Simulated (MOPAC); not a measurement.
# Geometry relaxation of CH8AsNSi (part 1 of 3)

CH8AsNSi, SMILES N[SiH2]C[AsH2], computed with PM7, closed shell, dispersion built in (MOPAC 23.2.5).

The atoms were displaced at random from an optimised geometry.

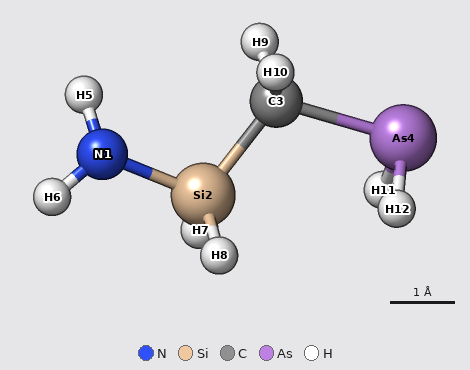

Figure 1. The input geometry (ball-and-stick view, seen on its broad side; atoms are numbered from 1 in the order of the input). Bond lengths as drawn: As–C 2.10 Å, As–H 1.40 to 1.42 Å, C–H 1.06 to 1.23 Å, C–Si 1.87 Å, H–N 1.04 to 1.07 Å, H–Si 1.32 to 1.44 Å and N–Si 1.78 Å.

### The input (job.mop)
```
PM7 CYCLES=300 GNORM=0.01 GRADIENTS AUX(PRECISION=6) T=10M THREADS=1

N[SiH2]C[AsH2]
N     -0.999653 +1     1.911525 +1     0.232588 +1
Si    -0.782897 +1     0.170367 +1    -0.071411 +1
C      1.063826 +1    -0.075073 +1     0.071432 +1
As     1.540913 +1    -2.113942 +1    -0.023842 +1
H     -0.346107 +1     2.557834 +1    -0.311610 +1
H     -1.963073 +1     2.283713 +1     0.380971 +1
H     -1.319539 +1    -0.225909 +1    -1.344131 +1
H     -1.453643 +1    -0.387873 +1     0.922811 +1
H      1.716950 +1     0.499728 +1    -0.794725 +1
H      1.470621 +1     0.285009 +1     0.977890 +1
H      0.648088 +1    -2.384913 +1    -1.088898 +1
H      0.554004 +1    -2.452355 +1     0.908917 +1
```

Machine: 1 thread of Arm Neoverse N1, 16 GiB of memory available, shared host.

Launch command:
```bash
mopac job.mop
```

### Output
```
MOPAC v23.2.5
PM7 CALCULATION RESULTS

 *  PM7        - The PM7 Hamiltonian to be used
 *  THREADS=1  - MULTI-THREADING NOT USED
 *  CYCLES=    - DO A MAXIMUM OF 300 STEPS
 *  GNORM      - EXIT WHEN GRADIENT NORM DROPS BELOW 0.010
 *  AUX        - OUTPUT AUXILIARY INFORMATION
 *  GRADIENTS  - ALL GRADIENTS TO BE PRINTED
PM7 CYCLES=300 GNORM=0.01 GRADIENTS AUX(PRECISION=6) T=10M THREADS=1

 N[SiH2]C[AsH2]
   ATOM   CHEMICAL          X               Y               Z
  NUMBER   SYMBOL      (ANGSTROMS)     (ANGSTROMS)     (ANGSTROMS)

     1       N         -0.99965300  *   1.91152500  *   0.23258800  *
     2      Si         -0.78289700  *   0.17036700  *  -0.07141100  *
     3       C          1.06382600  *  -0.07507300  *   0.07143200  *
     4      As          1.54091300  *  -2.11394200  *  -0.02384200  *
     5       H         -0.34610700  *   2.55783400  *  -0.31161000  *
     6       H         -1.96307300  *   2.28371300  *   0.38097100  *
     7       H         -1.31953900  *  -0.22590900  *  -1.34413100  *
     8       H         -1.45364300  *  -0.38787300  *   0.92281100  *
     9       H          1.71695000  *   0.49972800  *  -0.79472500  *
    10       H          1.47062100  *   0.28500900  *   0.97789000  *
    11       H          0.64808800  *  -2.38491300  *  -1.08889800  *
    12       H          0.55400400  *  -2.45235500  *   0.90891700  *

          CARTESIAN COORDINATES

    NO.       ATOM           X           Y           Z

     1         N         -0.9997      1.9115      0.2326
     2        Si         -0.7829      0.1704     -0.0714
     3         C          1.0638     -0.0751      0.0714
     4        As          1.5409     -2.1139     -0.0238
     5         H         -0.3461      2.5578     -0.3116
     6         H         -1.9631      2.2837      0.3810
     7         H         -1.3195     -0.2259     -1.3441
     8         H         -1.4536     -0.3879      0.9228
     9         H          1.7170      0.4997     -0.7947
    10         H          1.4706      0.2850      0.9779
    11         H          0.6481     -2.3849     -1.0889
    12         H          0.5540     -2.4524      0.9089

           Empirical Formula: C H8 N Si As  =    12 atoms

      MOLECULAR POINT GROUP   :   C1

      RHF CALCULATION, NO. OF DOUBLY OCCUPIED LEVELS = 13

          Geometry optimization using EF

          DIAGONAL MATRIX USED AS START HESSIAN
```

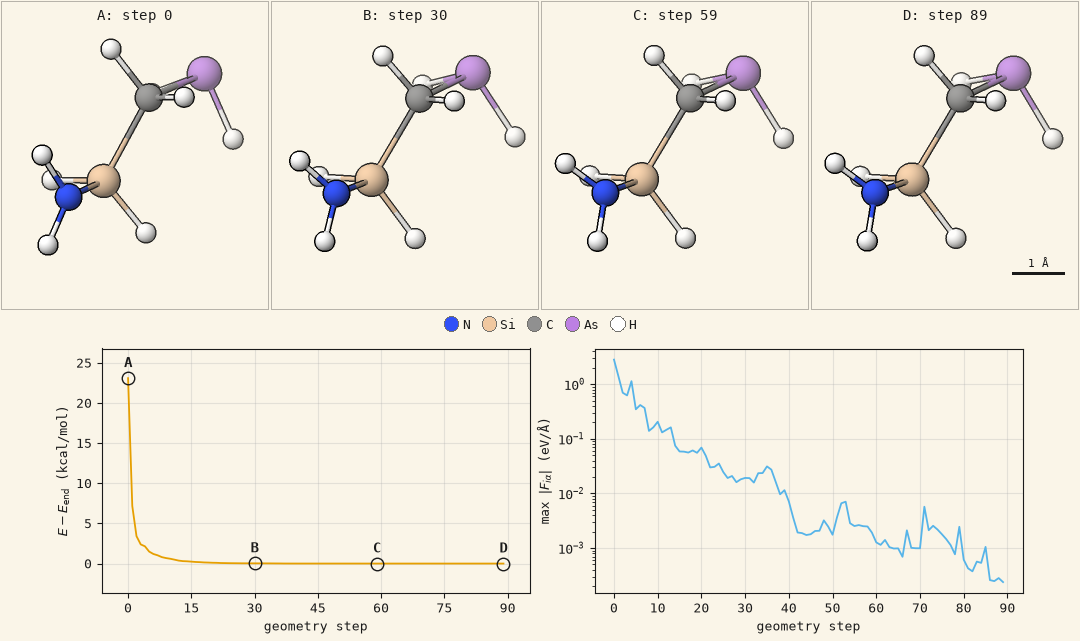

Figure 2. Frames of the relaxation (ball-and-stick view, seen at a tilt) above the curves, on which the letters mark them (steps are counted from 0).

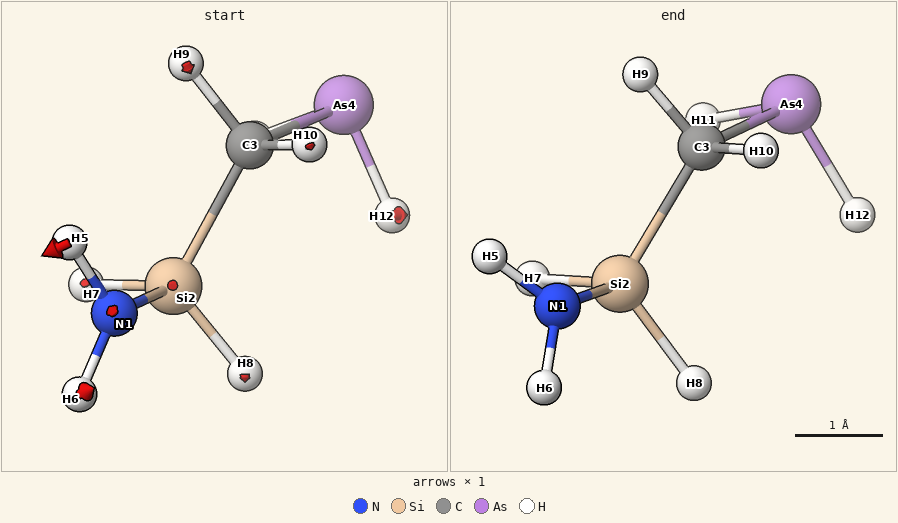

Figure 3. Before (left) and after (right) the relaxation, at one scale (ball-and-stick view, seen at a tilt). The red arrows give the displacements, at true length. The atom that moves furthest after the best rigid fit is H5 (0.38 Å). Largest moves by element: H 0.38 Å, N 0.14 Å, Si 0.09 Å, C 0.08 Å, As 0.07 Å. Among the contacts that change: Si2–H8 1.323 → 1.458 Å, C3–As4 2.096 → 1.964 Å, As4–H12 1.399 → 1.522 Å, As4–H11 1.416 → 1.522 Å. Among the angles that change: C3–As4–H12 92.5° → 102.0°, C3–As4–H11 94.4° → 102.0°, Si2–C3–As4 110.4° → 117.3°. The energy falls by 23.1 kcal/mol in 89 geometry steps. Largest force component: 2.8 eV/Å at the start, 0.00024 eV/Å at the end. (Atoms are counted from 1 in the order of the input.)

```
 CYCLE:     1 TIME:   0.008 TIME LEFT: 10.00M  GRAD.:   181.558 HEAT:  3.904569
 CYCLE:     2 TIME:   0.008 TIME LEFT: 10.00M  GRAD.:    74.849 HEAT: -12.01825
 CYCLE:     3 TIME:   0.016 TIME LEFT: 10.00M  GRAD.:    40.956 HEAT: -15.77785
 CYCLE:     4 TIME:   0.008 TIME LEFT: 10.00M  GRAD.:    35.746 HEAT: -16.80445
 CYCLE:     5 TIME:   0.008 TIME LEFT: 10.00M  GRAD.:    40.100 HEAT: -17.04232
 CYCLE:     6 TIME:   0.000 TIME LEFT: 10.00M  GRAD.:    18.871 HEAT: -17.69863
 CYCLE:     7 TIME:   0.008 TIME LEFT: 10.00M  GRAD.:    14.850 HEAT: -17.99744
 CYCLE:     8 TIME:   0.008 TIME LEFT: 10.00M  GRAD.:    16.735 HEAT: -18.16027
 CYCLE:     9 TIME:   0.008 TIME LEFT: 10.00M  GRAD.:     8.563 HEAT: -18.38795
 CYCLE:    10 TIME:   0.000 TIME LEFT: 10.00M  GRAD.:     7.815 HEAT: -18.50711
 CYCLE:    11 TIME:   0.008 TIME LEFT: 10.00M  GRAD.:    10.123 HEAT: -18.59216
 CYCLE:    12 TIME:   0.008 TIME LEFT: 10.00M  GRAD.:     7.372 HEAT: -18.70351
 CYCLE:    13 TIME:   0.008 TIME LEFT: 10.00M  GRAD.:     9.458 HEAT: -18.82219
 CYCLE:    14 TIME:   0.008 TIME LEFT: 10.00M  GRAD.:     5.634 HEAT: -18.88783
 CYCLE:    15 TIME:   0.000 TIME LEFT: 10.00M  GRAD.:     3.585 HEAT: -18.91025
 CYCLE:    16 TIME:   0.008 TIME LEFT: 10.00M  GRAD.:     3.322 HEAT: -18.95130
 CYCLE:    17 TIME:   0.008 TIME LEFT: 10.00M  GRAD.:     3.748 HEAT: -18.99307
 CYCLE:    18 TIME:   0.008 TIME LEFT: 10.00M  GRAD.:     3.316 HEAT: -19.01494
 CYCLE:    19 TIME:   0.000 TIME LEFT: 10.00M  GRAD.:     3.286 HEAT: -19.05078
 CYCLE:    20 TIME:   0.008 TIME LEFT: 10.00M  GRAD.:     2.706 HEAT: -19.06699
 CYCLE:    21 TIME:   0.008 TIME LEFT: 10.00M  GRAD.:     3.419 HEAT: -19.09033
 CYCLE:    22 TIME:   0.008 TIME LEFT: 10.00M  GRAD.:     2.500 HEAT: -19.09953
 CYCLE:    23 TIME:   0.008 TIME LEFT: 10.00M  GRAD.:     1.859 HEAT: -19.12432
 CYCLE:    24 TIME:   0.008 TIME LEFT: 10.00M  GRAD.:     1.614 HEAT: -19.13304
 CYCLE:    25 TIME:   0.000 TIME LEFT: 10.00M  GRAD.:     2.357 HEAT: -19.14353
 CYCLE:    26 TIME:   0.008 TIME LEFT: 10.00M  GRAD.:     1.625 HEAT: -19.14836
 CYCLE:    27 TIME:   0.008 TIME LEFT: 10.00M  GRAD.:     1.205 HEAT: -19.15370
 CYCLE:    28 TIME:   0.008 TIME LEFT: 10.00M  GRAD.:     0.968 HEAT: -19.16071
 CYCLE:    29 TIME:   0.008 TIME LEFT: 10.00M  GRAD.:     0.835 HEAT: -19.16253
 CYCLE:    30 TIME:   0.000 TIME LEFT: 10.00M  GRAD.:     0.733 HEAT: -19.16407
 CYCLE:    31 TIME:   0.008 TIME LEFT: 10.00M  GRAD.:     0.719 HEAT: -19.16538
 CYCLE:    32 TIME:   0.008 TIME LEFT: 10.00M  GRAD.:     0.817 HEAT: -19.16655
 CYCLE:    33 TIME:   0.008 TIME LEFT: 10.00M  GRAD.:     0.884 HEAT: -19.16804
 CYCLE:    34 TIME:   0.008 TIME LEFT: 10.00M  GRAD.:     1.060 HEAT: -19.17057
 CYCLE:    35 TIME:   0.000 TIME LEFT: 10.00M  GRAD.:     0.996 HEAT: -19.17263
 CYCLE:    36 TIME:   0.008 TIME LEFT: 10.00M  GRAD.:     1.396 HEAT: -19.17750
 CYCLE:    37 TIME:   0.008 TIME LEFT: 10.00M  GRAD.:     1.313 HEAT: -19.17980
 CYCLE:    38 TIME:   0.008 TIME LEFT: 10.00M  GRAD.:     0.721 HEAT: -19.18645
 CYCLE:    39 TIME:   0.008 TIME LEFT: 10.00M  GRAD.:     0.525 HEAT: -19.18761
 CYCLE:    40 TIME:   0.008 TIME LEFT: 10.00M  GRAD.:     0.553 HEAT: -19.18847
 CYCLE:    41 TIME:   0.008 TIME LEFT: 10.00M  GRAD.:     0.340 HEAT: -19.18890
 CYCLE:    42 TIME:   0.000 TIME LEFT: 10.00M  GRAD.:     0.182 HEAT: -19.18923
 CYCLE:    43 TIME:   0.008 TIME LEFT: 10.00M  GRAD.:     0.126 HEAT: -19.18929
 CYCLE:    44 TIME:   0.008 TIME LEFT: 10.00M  GRAD.:     0.110 HEAT: -19.18933
 CYCLE:    45 TIME:   0.008 TIME LEFT: 10.00M  GRAD.:     0.104 HEAT: -19.18938
 CYCLE:    46 TIME:   0.000 TIME LEFT: 10.00M  GRAD.:     0.105 HEAT: -19.18941
 CYCLE:    47 TIME:   0.008 TIME LEFT:  9.99M  GRAD.:     0.126 HEAT: -19.18944
 CYCLE:    48 TIME:   0.008 TIME LEFT:  9.99M  GRAD.:     0.117 HEAT: -19.18946
 CYCLE:    49 TIME:   0.008 TIME LEFT:  9.99M  GRAD.:     0.208 HEAT: -19.18946
 CYCLE:    50 TIME:   0.000 TIME LEFT:  9.99M  GRAD.:     0.140 HEAT: -19.18950
 CYCLE:    51 TIME:   0.008 TIME LEFT:  9.99M  GRAD.:     0.095 HEAT: -19.18957
 CYCLE:    52 TIME:   0.008 TIME LEFT:  9.99M  GRAD.:     0.154 HEAT: -19.18965
 CYCLE:    53 TIME:   0.008 TIME LEFT:  9.99M  GRAD.:     0.250 HEAT: -19.18980
 CYCLE:    54 TIME:   0.008 TIME LEFT:  9.99M  GRAD.:     0.265 HEAT: -19.19001
 CYCLE:    55 TIME:   0.000 TIME LEFT:  9.99M  GRAD.:     0.147 HEAT: -19.19021
 CYCLE:    56 TIME:   0.008 TIME LEFT:  9.99M  GRAD.:     0.128 HEAT: -19.19026
 CYCLE:    57 TIME:   0.008 TIME LEFT:  9.99M  GRAD.:     0.129 HEAT: -19.19037
 CYCLE:    58 TIME:   0.008 TIME LEFT:  9.99M  GRAD.:     0.134 HEAT: -19.19045
 CYCLE:    59 TIME:   0.008 TIME LEFT:  9.99M  GRAD.:     0.122 HEAT: -19.19058
 CYCLE:    60 TIME:   0.000 TIME LEFT:  9.99M  GRAD.:     0.093 HEAT: -19.19060
 CYCLE:    61 TIME:   0.008 TIME LEFT:  9.99M  GRAD.:     0.069 HEAT: -19.19063
 CYCLE:    62 TIME:   0.008 TIME LEFT:  9.99M  GRAD.:     0.066 HEAT: -19.19066
 CYCLE:    63 TIME:   0.008 TIME LEFT:  9.99M  GRAD.:     0.064 HEAT: -19.19068
 CYCLE:    64 TIME:   0.000 TIME LEFT:  9.99M  GRAD.:     0.066 HEAT: -19.19071
 CYCLE:    65 TIME:   0.008 TIME LEFT:  9.99M  GRAD.:     0.054 HEAT: -19.19072
 CYCLE:    66 TIME:   0.008 TIME LEFT:  9.99M  GRAD.:     0.048 HEAT: -19.19072
 CYCLE:    67 TIME:   0.008 TIME LEFT:  9.99M  GRAD.:     0.042 HEAT: -19.19073
 CYCLE:    68 TIME:   0.008 TIME LEFT:  9.99M  GRAD.:     0.122 HEAT: -19.19062
 CYCLE:    69 TIME:   0.000 TIME LEFT:  9.99M  GRAD.:     0.064 HEAT: -19.19072
 CYCLE:    70 TIME:   0.008 TIME LEFT:  9.99M  GRAD.:     0.063 HEAT: -19.19071
 CYCLE:    71 TIME:   0.008 TIME LEFT:  9.99M  GRAD.:     0.056 HEAT: -19.19072
 CYCLE:    72 TIME:   0.008 TIME LEFT:  9.99M  GRAD.:     0.268 HEAT: -19.19050
 CYCLE:    73 TIME:   0.000 TIME LEFT:  9.99M  GRAD.:     0.088 HEAT: -19.19073
 CYCLE:    74 TIME:   0.008 TIME LEFT:  9.99M  GRAD.:     0.112 HEAT: -19.19071
 CYCLE:    75 TIME:   0.008 TIME LEFT:  9.99M  GRAD.:     0.096 HEAT: -19.19073
 CYCLE:    76 TIME:   0.008 TIME LEFT:  9.99M  GRAD.:     0.099 HEAT: -19.19077
 CYCLE:    77 TIME:   0.008 TIME LEFT:  9.99M  GRAD.:     0.069 HEAT: -19.19080
 CYCLE:    78 TIME:   0.000 TIME LEFT:  9.99M  GRAD.:     0.056 HEAT: -19.19088
 CYCLE:    79 TIME:   0.008 TIME LEFT:  9.99M  GRAD.:     0.038 HEAT: -19.19090
 CYCLE:    80 TIME:   0.008 TIME LEFT:  9.99M  GRAD.:     0.121 HEAT: -19.19089
 CYCLE:    81 TIME:   0.008 TIME LEFT:  9.99M  GRAD.:     0.038 HEAT: -19.19092
 CYCLE:    82 TIME:   0.008 TIME LEFT:  9.99M  GRAD.:     0.024 HEAT: -19.19093
 CYCLE:    83 TIME:   0.000 TIME LEFT:  9.99M  GRAD.:     0.018 HEAT: -19.19093
 CYCLE:    84 TIME:   0.008 TIME LEFT:  9.99M  GRAD.:     0.026 HEAT: -19.19092
 CYCLE:    85 TIME:   0.008 TIME LEFT:  9.99M  GRAD.:     0.022 HEAT: -19.19092
 CYCLE:    86 TIME:   0.000 TIME LEFT:  9.99M  GRAD.:     0.051 HEAT: -19.19092
 CYCLE:    87 TIME:   0.008 TIME LEFT:  9.99M  GRAD.:     0.013 HEAT: -19.19092
 CYCLE:    88 TIME:   0.008 TIME LEFT:  9.99M  GRAD.:     0.012 HEAT: -19.19093
 CYCLE:    89 TIME:   0.008 TIME LEFT:  9.99M  GRAD.:     0.010 HEAT: -19.19093
 CYCLE:    90 TIME:   0.008 TIME LEFT:  9.99M  GRAD.:     0.009 HEAT: -19.19093

     GRADIENT =  0.00895 IS LESS THAN CUTOFF =  0.01000

 -------------------------------------------------------------------------------
 PM7 CYCLES=300 GNORM=0.01 GRADIENTS AUX(PRECISION=6) T=10M THREADS=1

 N[SiH2]C[AsH2]

     GEOMETRY OPTIMISED USING EIGENVECTOR FOLLOWING (EF).
     SCF FIELD WAS ACHIEVED

                              PM7 CALCULATION

          FINAL HEAT OF FORMATION =        -19.19093 KCAL/MOL =     -80.29486 KJ/MOL

          COSMO AREA              =        138.24 SQUARE ANGSTROMS
          COSMO VOLUME            =        131.12 CUBIC ANGSTROMS

          GRADIENT NORM           =          0.00895          =       0.00258 PER ATOM
          IONIZATION POTENTIAL    =          8.718809 EV
          HOMO LUMO ENERGIES (EV) =         -8.719 -0.748
          NO. OF FILLED LEVELS    =         13
          MOLECULAR WEIGHT        =        137.0880         POINT GROUP:  C1

          MOLECULAR DIMENSIONS (Angstroms)

            Atom       Atom       Distance
            H    11    H     6     5.83290
            H    10    H     7     3.63653
            H     9    H    12     3.30929

          SCF CALCULATIONS        =         92

          WALL-CLOCK TIME         =      0.586 SECONDS
          COMPUTATION TIME        =      0.480 SECONDS

       FINAL  POINT  AND  DERIVATIVES

   PARAMETER     ATOM    TYPE            VALUE        GRADIENT
      1          1  N    CARTESIAN X    -0.955451     -0.000103  KCAL/ANGSTROM
      2          1  N    CARTESIAN Y     1.977189     -0.000450  KCAL/ANGSTROM
      3          1  N    CARTESIAN Z     0.196279      0.001415  KCAL/ANGSTROM
      4          2 Si    CARTESIAN X    -0.768272     -0.000849  KCAL/ANGSTROM
      5          2 Si    CARTESIAN Y     0.217200     -0.000984  KCAL/ANGSTROM
      6          2 Si    CARTESIAN Z    -0.061800      0.003905  KCAL/ANGSTROM
      7          3  C    CARTESIAN X     1.035226     -0.000147  KCAL/ANGSTROM
      8          3  C    CARTESIAN Y    -0.180435      0.000276  KCAL/ANGSTROM
      9          3  C    CARTESIAN Z     0.072726     -0.002024  KCAL/ANGSTROM
     10          4 As    CARTESIAN X     1.549352      0.001032  KCAL/ANGSTROM
     11          4 As    CARTESIAN Y    -2.073921      0.001743  KCAL/ANGSTROM
     12          4 As    CARTESIAN Z    -0.022145     -0.005489  KCAL/ANGSTROM
     13          5  H    CARTESIAN X    -0.658167     -0.001208  KCAL/ANGSTROM
     14          5  H    CARTESIAN Y     2.605741     -0.001091  KCAL/ANGSTROM
     15          5  H    CARTESIAN Z    -0.538427     -0.000068  KCAL/ANGSTROM
     16          6  H    CARTESIAN X    -1.812307      0.000019  KCAL/ANGSTROM
     17          6  H    CARTESIAN Y     2.325257     -0.000283  KCAL/ANGSTROM
     18          6  H    CARTESIAN Z     0.603881      0.000769  KCAL/ANGSTROM
     19          7  H    CARTESIAN X    -1.276104     -0.001504  KCAL/ANGSTROM
     20          7  H    CARTESIAN Y    -0.198748      0.000071  KCAL/ANGSTROM
     21          7  H    CARTESIAN Z    -1.367117      0.001378  KCAL/ANGSTROM
     22          8  H    CARTESIAN X    -1.562621      0.000882  KCAL/ANGSTROM
     23          8  H    CARTESIAN Y    -0.434242     -0.000360  KCAL/ANGSTROM
     24          8  H    CARTESIAN Z     0.972992      0.001739  KCAL/ANGSTROM
     25          9  H    CARTESIAN X     1.593019     -0.001311  KCAL/ANGSTROM
     26          9  H    CARTESIAN Y     0.397842      0.000218  KCAL/ANGSTROM
     27          9  H    CARTESIAN Z    -0.716120     -0.001262  KCAL/ANGSTROM
     28         10  H    CARTESIAN X     1.408645      0.001579  KCAL/ANGSTROM
     29         10  H    CARTESIAN Y     0.261410      0.000062  KCAL/ANGSTROM
     30         10  H    CARTESIAN Z     1.042664     -0.000995  KCAL/ANGSTROM
     31         11  H    CARTESIAN X     0.801364     -0.000187  KCAL/ANGSTROM
     32         11  H    CARTESIAN Y    -2.544272     -0.000004  KCAL/ANGSTROM
     33         11  H    CARTESIAN Z    -1.261354     -0.000012  KCAL/ANGSTROM
     34         12  H    CARTESIAN X     0.597467      0.001796  KCAL/ANGSTROM
     35         12  H    CARTESIAN Y    -2.711092      0.000800  KCAL/ANGSTROM
     36         12  H    CARTESIAN Z     0.980227      0.000642  KCAL/ANGSTROM

   ATOM   CHEMICAL          X               Y               Z
  NUMBER   SYMBOL      (ANGSTROMS)     (ANGSTROMS)     (ANGSTROMS)

     1       N         -0.95545147  *   1.97718858  *   0.19627870  *
     2      Si         -0.76827179  *   0.21719985  *  -0.06180014  *
     3       C          1.03522572  *  -0.18043509  *   0.07272608  *
     4      As          1.54935166  *  -2.07392091  *  -0.02214457  *
     5       H         -0.65816716  *   2.60574119  *  -0.53842667  *
     6       H         -1.81230745  *   2.32525730  *   0.60388090  *
     7       H         -1.27610351  *  -0.19874772  *  -1.36711738  *
     8       H         -1.56262092  *  -0.43424172  *   0.97299247  *
     9       H          1.59301861  *   0.39784232  *  -0.71612039  *
    10       H          1.40864492  *   0.26140971  *   1.04266420  *
    11       H          0.80136418  *  -2.54427211  *  -1.26135438  *
    12       H          0.59746687  *  -2.71109194  *   0.98022652  *

                             CARTESIAN COORDINATES

   1    N       -0.955451471     1.977188575     0.196278703
   2   Si       -0.768271791     0.217199854    -0.061800138
   3    C        1.035225719    -0.180435089     0.072726082
   4   As        1.549351661    -2.073920913    -0.022144567
   5    H       -0.658167162     2.605741187    -0.538426674
   6    H       -1.812307453     2.325257298     0.603880900
   7    H       -1.276103508    -0.198747724    -1.367117376
   8    H       -1.562620920    -0.434241720     0.972992472
   9    H        1.593018606     0.397842323    -0.716120390
  10    H        1.408644918     0.261409709     1.042664199
  11    H        0.801364183    -2.544272109    -1.261354379
  12    H        0.597466869    -2.711091935     0.980226517

           Empirical Formula: C H8 N Si As  =    12 atoms

      MOLECULAR POINT GROUP   :   C1
```
